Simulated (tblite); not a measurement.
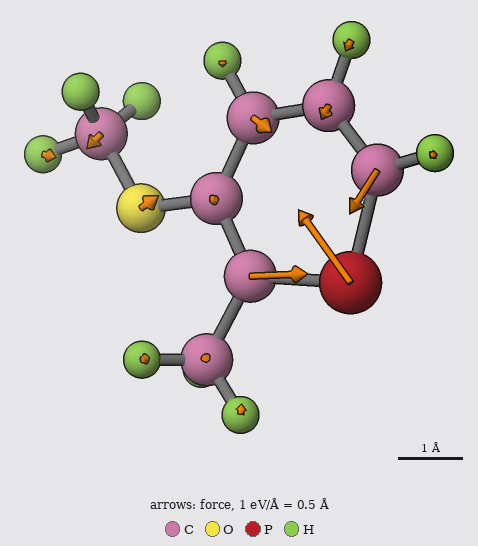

Starting geometry of C7H9OP with the computed forces as orange arrows. A ball-and-stick model, seen at a tilt.

Theory: GFN2-xTB geometry optimisation, gas phase (tblite). 

What follows when this structure is relaxed?

Answer. It isn't relaxed: the largest force vector, on the P atom, is 3.10 eV/Å. The final displacements follow the starting forces only in part (cosine between the two patterns 0.55). The atom that moves furthest after the best rigid fit is an H atom (0.12 Å). Largest moves by element: H 0.12 Å, P 0.09 Å, C 0.08 Å, O 0.05 Å. Near-neighbour distances that change, for instance: C–P 1.857 → 1.737 Å, C–P 1.821 → 1.732 Å, C–O 1.402 → 1.367 Å, C–C 1.408 → 1.391 Å. Bond angles that change, for instance: C–C–C 121.1° → 118.2°, H–C–H 112.2° → 109.5°, C–C–H 113.0° → 110.5°. The energy falls by 0.378 eV in 29 geometry steps.

Timing: the GFN2-xTB geometry optimisation behind this (18 atoms in its input) took 0.18 s on one thread of Arm Neoverse V2, with a peak memory of 0.18 GiB. The host was shared with other jobs.
